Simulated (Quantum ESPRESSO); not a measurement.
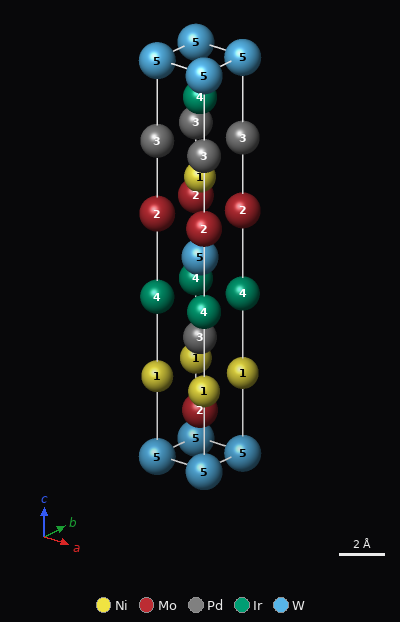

The structure (spheres-only view of the cell 2 times as large as that of the calculation, set on its symmetry axes, seen at an oblique angle; atoms are numbered from 1 in the order of the input). An atom can appear more than once, as a periodic image.

## Relaxation of cell and atoms, with input and output: NiMoIrPdW (part 1 of 2)

- system: NiMoIrPdW (I4mm, 5 atoms in the cell)
- method: Kohn-Sham DFT of a periodic cell, PBEsol, SSSP 1.3 efficiency PBE (Quantum ESPRESSO 7.5)

The structure was built on a prototype by a generator; it need not be a known phase. The run did not end well.

## The input
```
&CONTROL
  calculation = 'vc-relax'
  prefix = 'pwscf'
  outdir = './tmp'
  pseudo_dir = './pseudo'
  tprnfor = .true.
  tstress = .true.
  disk_io = 'low'
  nstep = 40
  forc_conv_thr = 0.0004
  etot_conv_thr = 1d-05
/
&SYSTEM
  ibrav = 0
  nat = 5
  ntyp = 5
  ecutwfc = 60
  ecutrho = 440
  nbnd = 55
  input_dft = 'pbesol'
  occupations = 'smearing'
  smearing = 'fd'
  degauss = 0.00367493
  nspin = 2
  starting_magnetization(1) = 0.0556
  starting_magnetization(2) = 0.0714
  starting_magnetization(3) = 0
  starting_magnetization(4) = 0.04
  starting_magnetization(5) = 0
/
&ELECTRONS
  conv_thr = 1d-09
  electron_maxstep = 120
  mixing_beta = 0.3
/
&IONS
  ion_dynamics = 'bfgs'
/
&CELL
  cell_dynamics = 'bfgs'
  press = 0
  press_conv_thr = 0.3
/
ATOMIC_SPECIES
Ni    58.6934 ni_pbe_v1.4.uspp.F.UPF
Mo    95.9500 Mo_ONCV_PBE-1.0.oncvpsp.upf
Pd   106.4200 Pd_ONCV_PBE-1.0.oncvpsp.upf
Ir   192.2170 Ir_pbe_v1.2.uspp.F.UPF
W    183.8400 W_pbe_v1.2.uspp.F.UPF
CELL_PARAMETERS angstrom
  -1.3700400000    1.3700400000    9.7164700000
   1.3700400000   -1.3700400000    9.7164700000
   1.3700400000    1.3700400000   -9.7164700000
ATOMIC_POSITIONS crystal
Ni     0.1986200000    0.1986200000    0.0000000000
Mo     0.6092200000    0.6092200000    0.0000000000
Pd     0.7931000000    0.7931000000    0.0000000000
Ir     0.3994400000    0.3994400000    0.0000000000
W      0.9956500000    0.9956500000    0.0000000000
K_POINTS automatic
8 8 8 0 0 0
```

Launch command:
```bash
OMP_NUM_THREADS=1 mpirun -n 4 pw.x -nk 4 -in pw.in > pw.out
```

## What the program printed
```
This program is part of the open-source Quantum ESPRESSO suite
     for quantum simulation of materials; please cite
         "P. Giannozzi et al., J. Phys.:Condens. Matter 21 395502 (2009);
         "P. Giannozzi et al., J. Phys.:Condens. Matter 29 465901 (2017);
         "P. Giannozzi et al., J. Chem. Phys. 152 154105 (2020);
          URL
     in publications or presentations arising from this work. More details at

     IMPORTANT: XC functional enforced from input :
     Exchange-correlation= PBESOL
                           (   1   4  10   8   0   0   0)
     Any further DFT definition will be discarded
     Please, verify this is what you really want

     Message from routine setup:
     using ibrav=0 with symmetry is DISCOURAGED, use correct ibrav instead

     K-points division:     npool     =       4
     Subspace diagonalization in iterative solution of the eigenvalue problem:
     a serial algorithm will be used

     G-vector sticks info
     --------------------
     sticks:   dense  smooth     PW     G-vecs:    dense   smooth      PW
     Sum        4711    2557    949                76843    30919    7023

     Using Slab Decomposition

     bravais-lattice index     =            0
     lattice parameter (alat)  =      18.7230  a.u.
     unit-cell volume          =     492.3020 (a.u.)^3
     number of atoms/cell      =            5
     number of atomic types    =            5
     number of electrons       =        79.00
     number of Kohn-Sham states=           55
     kinetic-energy cutoff     =      60.0000  Ry
     charge density cutoff     =     440.0000  Ry
     scf convergence threshold =      1.0E-09
     mixing beta               =       0.3000
     number of iterations used =            8  plain     mixing
     energy convergence thresh.=      1.0E-05
     force convergence thresh. =      4.0E-04
     press convergence thresh. =      3.0E-01
     Exchange-correlation= PBESOL
                           (   1   4  10   8   0   0   0)
     nstep                     =           40

     celldm(1)=  18.722962  celldm(2)=   0.000000  celldm(3)=   0.000000
     celldm(4)=   0.000000  celldm(5)=   0.000000  celldm(6)=   0.000000

     crystal axes: (cart. coord. in units of alat)
               a(1) = (  -0.138279   0.138279   0.980692 )
               a(2) = (   0.138279  -0.138279   0.980692 )
               a(3) = (   0.138279   0.138279  -0.980692 )

     reciprocal axes: (cart. coord. in units 2 pi/alat)
               b(1) = (  0.000000  3.615867  0.509844 )
               b(2) = (  3.615867  0.000000  0.509844 )
               b(3) = (  3.615867  3.615867  0.000000 )

     PseudoPot. # 1 for Ni read from file:
     ni_pbe_v1.4.uspp.F.UPF
     Pseudo is Ultrasoft + core correction, Zval = 18.0
     Generated by new atomic code, or converted to UPF format
     Using radial grid of  865 points,  6 beta functions with:
                l(1) =   0
                l(2) =   0
                l(3) =   1
                l(4) =   1
                l(5) =   2
                l(6) =   2
     Q(r) pseudized with 10 coefficients,  rinner =    0.980   0.980   0.980
                                                       0.980   0.980

     PseudoPot. # 2 for Mo read from file:
     Mo_ONCV_PBE-1.0.oncvpsp.upf
     Pseudo is Norm-conserving, Zval = 14.0
     Generated using ONCVPSP code by D. R. Hamann
     Using radial grid of 1526 points,  6 beta functions with:
                l(1) =   0
                l(2) =   0
                l(3) =   1
                l(4) =   1
                l(5) =   2
                l(6) =   2

     PseudoPot. # 3 for Pd read from file:
     Pd_ONCV_PBE-1.0.oncvpsp.upf
     Pseudo is Norm-conserving, Zval = 18.0
     Generated using ONCVPSP code by D. R. Hamann
     Using radial grid of 1410 points,  6 beta functions with:
                l(1) =   0
                l(2) =   0
                l(3) =   1
                l(4) =   1
                l(5) =   2
                l(6) =   2

     PseudoPot. # 4 for Ir read from file:
     Ir_pbe_v1.2.uspp.F.UPF
     Pseudo is Ultrasoft + core correction, Zval = 15.0
     Generated by new atomic code, or converted to UPF format
     Using radial grid of  983 points,  7 beta functions with:
                l(1) =   0
                l(2) =   0
                l(3) =   1
                l(4) =   1
                l(5) =   1
                l(6) =   2
                l(7) =   2
     Q(r) pseudized with  8 coefficients,  rinner =    1.400   1.400   1.400
                                                       1.400   1.400

     PseudoPot. # 5 for W  read from file:
     W_pbe_v1.2.uspp.F.UPF
     Pseudo is Ultrasoft + core correction, Zval = 14.0
     Generated by new atomic code, or converted to UPF format
     Using radial grid of  923 points,  8 beta functions with:
                l(1) =   0
                l(2) =   0
                l(3) =   0
                l(4) =   1
                l(5) =   1
                l(6) =   2
                l(7) =   2
                l(8) =   3
     Q(r) pseudized with  6 coefficients,  rinner =    1.350   1.350   1.350
                                                       1.350   1.350   1.350
                                                       1.350

     atomic species   valence    mass     pseudopotential
     Ni               18.00    58.69340     Ni( 1.00)
     Mo               14.00    95.95000     Mo( 1.00)
     Pd               18.00   106.42000     Pd( 1.00)
     Ir               15.00   192.21700     Ir( 1.00)
     W                14.00   183.84000     W ( 1.00)

     Starting magnetic structure
     atomic species   magnetization
     Ni              0.056
     Mo              0.071
     Pd              0.000
     Ir              0.040
     W               0.000

      8 Sym. Ops. (no inversion) found

   Cartesian axes

     site n.     atom                  positions (alat units)
         1        Ni     tau(   1) = (  -0.0000000  -0.0000000   0.3895703  )
         2        Mo     tau(   2) = (  -0.0000000  -0.0000000   1.1949149  )
         3        Pd     tau(   3) = (   0.0000000   0.0000000   1.5555743  )
         4        Ir     tau(   4) = (  -0.0000000  -0.0000000   0.7834556  )
         5        W      tau(   5) = (   0.0000000   0.0000000   1.9528528  )

     number of k points=    59  Fermi-Dirac smearing, width (Ry)=  0.0037
                       cart. coord. in units 2pi/alat
        k(    1) = (   0.0000000   0.0000000   0.0000000), wk =   0.0019531
        k(    2) = (   0.4519834   0.4519834   0.0000000), wk =   0.0078125
        k(    3) = (   0.9039668   0.9039668   0.0000000), wk =   0.0078125
        k(    4) = (   1.3559502   1.3559502   0.0000000), wk =   0.0078125
        k(    5) = (  -1.8079335  -1.8079335   0.0000000), wk =   0.0039062
        k(    6) = (   0.4519834   0.0000000   0.0637305), wk =   0.0156250
        k(    7) = (   0.9039668   0.4519834   0.0637305), wk =   0.0312500
        k(    8) = (   1.3559502   0.9039668   0.0637305), wk =   0.0312500
        k(    9) = (   1.8079335   1.3559502   0.0637305), wk =   0.0312500
        k(   10) = (   0.9039668   0.0000000   0.1274610), wk =   0.0156250
        k(   11) = (   1.3559502   0.4519834   0.1274610), wk =   0.0312500
        k(   12) = (   1.8079335   0.9039668   0.1274610), wk =   0.0312500
        k(   13) = (   2.2599169   1.3559502   0.1274610), wk =   0.0156250
        k(   14) = (   0.4519834  -0.4519834   0.1274610), wk =   0.0156250
        k(   15) = (   1.3559502   0.0000000   0.1911914), wk =   0.0156250
        k(   16) = (   1.8079335   0.4519834   0.1911914), wk =   0.0312500
        k(   17) = (   2.2599169   0.9039668   0.1911914), wk =   0.0312500
        k(   18) = (   0.4519834  -0.9039668   0.1911914), wk =   0.0312500
        k(   19) = (  -1.8079335  -0.0000000  -0.2549219), wk =   0.0078125
        k(   20) = (  -1.3559502   0.4519834  -0.2549219), wk =   0.0312500
        k(   21) = (  -0.9039668   0.9039668  -0.2549219), wk =   0.0156250
        k(   22) = (   0.9039668   0.9039668   0.1274610), wk =   0.0156250
        k(   23) = (   1.3559502   1.3559502   0.1274610), wk =   0.0156250
        k(   24) = (   1.8079335   1.8079335   0.1274610), wk =   0.0078125
        k(   25) = (   0.0000000   0.0000000   0.1274610), wk =   0.0039062
        k(   26) = (   1.3559502   0.9039668   0.1911914), wk =   0.0312500
        k(   27) = (   1.8079335   1.3559502   0.1911914), wk =   0.0312500
        k(   28) = (   0.0000000  -0.4519834   0.1911914), wk =   0.0156250
        k(   29) = (   1.8079335   0.9039668   0.2549219), wk =   0.0156250
        k(   30) = (   2.2599169   1.3559502   0.2549219), wk =   0.0156250
        k(   31) = (   0.0000000  -0.9039668   0.2549219), wk =   0.0156250
        k(   32) = (   0.4519834  -0.4519834   0.2549219), wk =   0.0156250
        k(   33) = (  -3.6158671  -1.3559502  -0.1911914), wk =   0.0156250
        k(   34) = (  -3.1638837  -0.9039668  -0.1911914), wk =   0.0312500
        k(   35) = (   0.0000000   1.8079335  -0.1274610), wk =   0.0156250
        k(   36) = (  -3.1638837  -1.3559502  -0.1274610), wk =   0.0312500
        k(   37) = (  -2.7119003  -0.9039668  -0.1274610), wk =   0.0156250
        k(   38) = (   0.0000000   1.3559502  -0.0637305), wk =   0.0156250
        k(   39) = (   0.4519834   1.8079335  -0.0637305), wk =   0.0312500
        k(   40) = (  -2.7119003  -1.3559502  -0.0637305), wk =   0.0312500
        k(   41) = (   0.0000000   0.9039668   0.0000000), wk =   0.0078125
        k(   42) = (   0.4519834   1.3559502   0.0000000), wk =   0.0156250
        k(   43) = (   0.9039668   1.8079335   0.0000000), wk =   0.0156250
        k(   44) = (  -2.2599169  -1.3559502   0.0000000), wk =   0.0078125
        k(   45) = (   1.8079335   1.8079335   0.2549219), wk =   0.0039062
        k(   46) = (   0.0000000   0.0000000   0.2549219), wk =   0.0039062
        k(   47) = (   0.0000000  -0.4519834   0.3186524), wk =   0.0156250
        k(   48) = (  -3.6158671  -0.9039668  -0.1274610), wk =   0.0156250
        k(   49) = (  -3.1638837  -0.4519834  -0.1274610), wk =   0.0156250
        k(   50) = (   0.0000000   2.2599169  -0.0637305), wk =   0.0156250
        k(   51) = (  -3.1638837  -0.9039668  -0.0637305), wk =   0.0312500
        k(   52) = (   0.0000000   1.8079335   0.0000000), wk =   0.0078125
        k(   53) = (   0.4519834   2.2599169   0.0000000), wk =   0.0156250
        k(   54) = (  -2.7119003  -0.9039668   0.0000000), wk =   0.0078125
        k(   55) = (   0.0000000   0.0000000   0.3823829), wk =   0.0039062
        k(   56) = (  -3.6158671  -0.4519834  -0.0637305), wk =   0.0156250
        k(   57) = (   0.0000000   2.7119003   0.0000000), wk =   0.0078125
        k(   58) = (  -3.1638837  -0.4519834   0.0000000), wk =   0.0078125
        k(   59) = (  -3.6158671  -3.6158671  -0.5098439), wk =   0.0019531

     Dense  grid:    76843 G-vectors     FFT dimensions: ( 125, 125, 125)

     Smooth grid:    30919 G-vectors     FFT dimensions: (  96,  96,  96)

     Check: negative core charge=   -0.000004
     Generating pointlists ...
     new r_m :   0.1083 (alat units)  2.0286 (a.u.) for type    1
     new r_m :   0.1083 (alat units)  2.0286 (a.u.) for type    2
     new r_m :   0.1111 (alat units)  2.0807 (a.u.) for type    3
     new r_m :   0.1121 (alat units)  2.0988 (a.u.) for type    4
     new r_m :   0.1121 (alat units)  2.0988 (a.u.) for type    5

     Initial potential from superposition of free atoms

     starting charge      76.3983, renormalised to      79.0000

     negative rho (up, down):  2.268E-01 2.119E-01
     Starting wfcs are   58 randomized atomic wfcs

     Self-consistent Calculation

     iteration #  1     ecut=    60.00 Ry     beta= 0.30
     Davidson diagonalization with overlap
     ethr =  1.00E-02,  avg # of iterations =  6.1

     negative rho (up, down):  1.880E-01 1.775E-01
```

Run time: the PBEsol cell relaxation behind this (5 atoms in its input) was stopped at its time limit after 83 min of wall time on 4 MPI ranks of Intel Xeon 6975P-C (Granite Rapids). The host was shared, so the time is rough.
